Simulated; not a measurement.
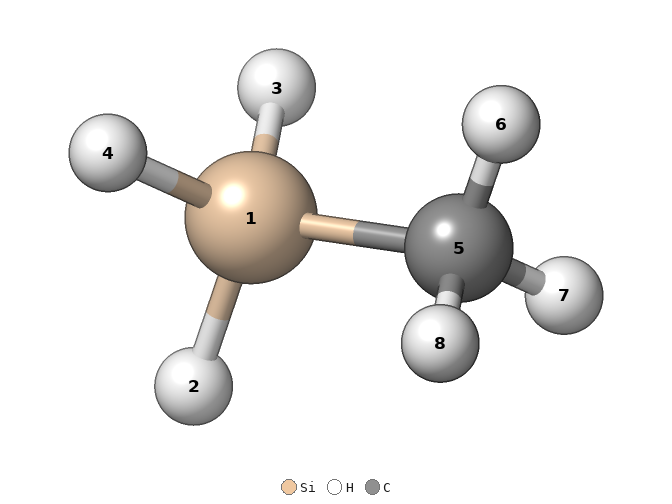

Computed geometry: PBE0-D4/def2-TZVP optimisation.

Give the bond lengths.

```tsv
bond	length (Å)
Si1–H2	1.488
Si1–H3	1.488
Si1–H4	1.488
Si1–C5	1.871
C5–H6	1.092
C5–H7	1.092
C5–H8	1.092
```

Timing: the PBE0-D4/def2-TZVP relaxation behind this (8 atoms in its input) took 2.4 s (wall time) on 8 threads of Arm Neoverse V2. The host was shared with other jobs. The program was a development build.
